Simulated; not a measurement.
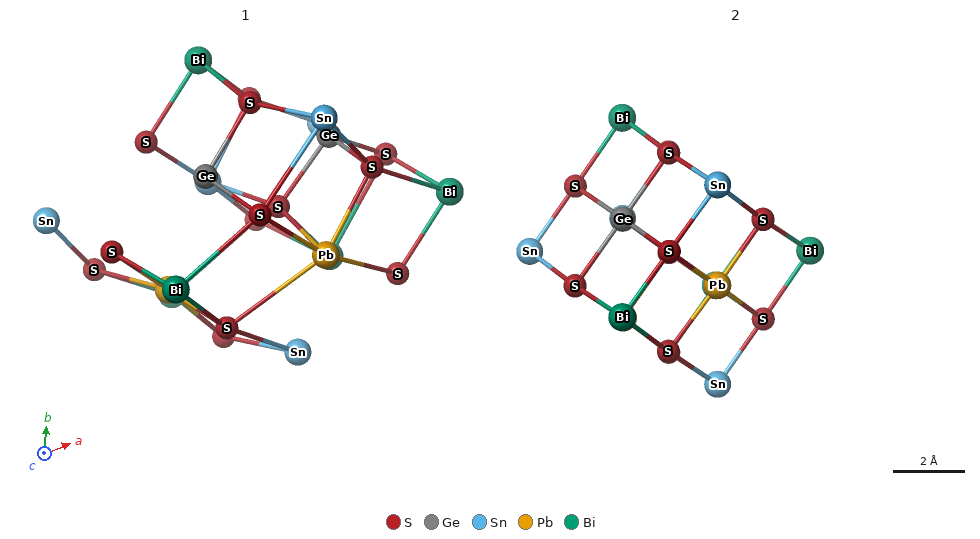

Two geometries of solid SnGeBiPbS4 (a generated structure, set up in P1) (coarse preliminary run), drawn at one scale. One is the start of a relaxation, the other its converged end. The picture is a ball-and-stick view of the atoms within 4.2 Å of the atom that moves most (axes of the cell of the calculation, reduced to other axes), seen along the c axis. Lengths and directions refer to the drawn axes.

All numbers below come from an electronic-structure code, DFT PBE, scalar-relativistic, plane waves, PAW. Settings: plane-wave cutoff 420 eV; k-point mesh 3 × 3 × 3; occupations gaussian; smearing width 0.1 eV; no spin polarisation; cell and atoms relaxed; force threshold 0.04 eV/Å; at most 50 steps.

Which geometry has the lower energy?

Structure 1 is the relaxed one. Case: elements placed on the rock salt lattice with like neighbours. The largest move relative to the cell is that of an S atom, 0.69 Å along [3 0 −2]. Largest moves by element: S 0.69 Å, Sn 0.62 Å, Ge 0.51 Å, Bi 0.49 Å, Pb 0.42 Å. Cell: a 6.540 → 9.491 Å (+45.1 %), b 6.540 → 7.994 Å (+22.2 %), c 6.540 → 8.523 Å (+30.3 %), α 60.0° → 55.8°, β 60.0° → 61.4°, γ 60.0° → 54.1°. Volume +113.6 %. Near-neighbour distances that change, for instance: S–Sn 2.351 → 4.099 Å, Pb–S 2.261 → 3.914 Å, Bi–S 2.326 → 3.780 Å, S–Sn 2.262 → 3.630 Å. Bonds break, among them: Bi–S (2.33 → 3.78 Å), Ge–S (2.31 → 3.35 Å), Ge–S (2.33 → 3.34 Å), Ge–S (2.33 → 3.42 Å). Among the angles between lasting bonds that change: Sn–S–Bi 177.1° → 154.2°, Sn–S–Pb 178.2° → 160.4°, Sn–S–Bi 177.1° → 159.5°. The space group stays P1 (No. 1). The energy falls by 3629 meV per atom in 35 accepted moves (43 points after the start). The largest force component goes from 4.6 to 0.034 eV/Å. Pressure: 163.86 GPa at the start and −0.03 GPa at the end. The line search rejected the trial steps at points 8, 11, 13, 34, 37 of the run. The SCF was repeated 3 times at an unchanged geometry on a basis and grid sized afresh for the cell, which shifted the energy by 102 meV per atom at most.

Timing: the PBE cell relaxation behind this (16 atoms in its input) took 14 min of wall time on 4 threads of Arm Neoverse V1, with a peak memory of 1.6 GiB. Command: `dft run input.yaml --threads 4 --pin off --max-ram 9216MiB --backend cpu --events-out ev --progress --plain --runs-dir out`. The host was shared, and the program was a development build.
